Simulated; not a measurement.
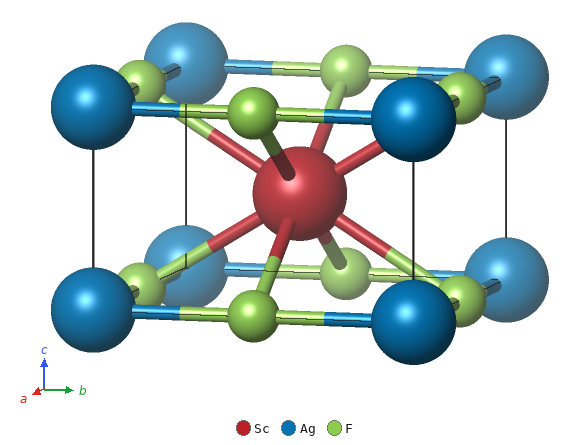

Ball-and-stick model, viewed slightly off an axis. Atoms at the boundary of the conventional unit cell (the box) are drawn once for each face, edge or corner they touch. Cell: a = 4.66 Å, b = 4.66 Å, c = 2.86 Å, α = 90.00°, β = 90.00°, γ = 90.00°.

The initial geometry was a structure type filled with these elements by a generator (whether the compound takes this form wasn't checked). Earlier steps of the study may have refined or changed the cell and positions. A calculation with the program used it as input.

> Describe the crystal.

The formula is ScAgF₂. The atoms follow space group P4/mmm (No. 123); the Bravais lattice is primitive tetragonal. Cell content 1 Sc, 1 Ag, 2 F; Z = 1. The Sc atoms are each bonded to eight F in a distorted cubic arrangement at about 2.7 Å. Ag is linked to four F in a square planar arrangement at about 2.3 Å. The neighbours of F are four Sc and two Ag (about 2.7 Å to Sc, 2.3 Å to Ag). Not all metal-metal contacts are counted. The bonds build a three-dimensional framework.

Computed with an electronic-structure code, DFT PBE, scalar-relativistic, plane waves, PAW. Settings: an energy cutoff of 420 eV, k-point mesh 10×10×16, Gaussian smearing of 0.1 eV, no spin polarisation.

> Metal or not?

A metal: bands cross the Fermi level.

> What charge does Bader's analysis assign to each element?

Sc +1.41 e; Ag +0.29 e; F -0.85 e.

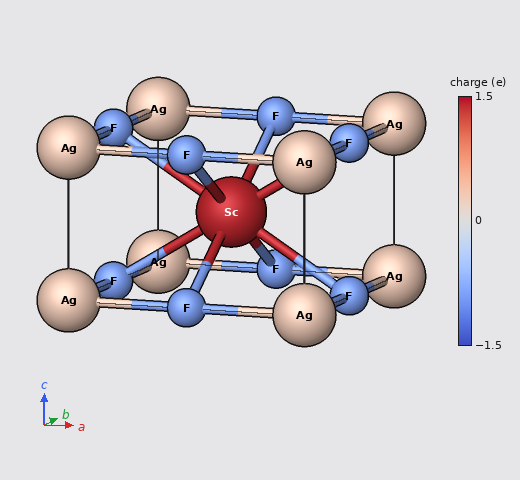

The atoms coloured by those charges. The run's cell of 4 atoms is drawn.

> Has the structure come to rest?

Yes. All forces vanish to within 0.01 eV/Å. The pressure is 0.0 GPa, close to zero.

Run time: the PBE single point behind this (4 atoms in its input) took 42 s on one thread of Intel Xeon Platinum 8488C (Sapphire Rapids), with a peak memory of 0.7 GiB. The command was `dft run input.yaml --threads 1 --pin off --max-ram 2560MiB --backend cpu --events-out ev --progress --plain --runs-dir out`. The host was shared with other jobs. The program was a development build.
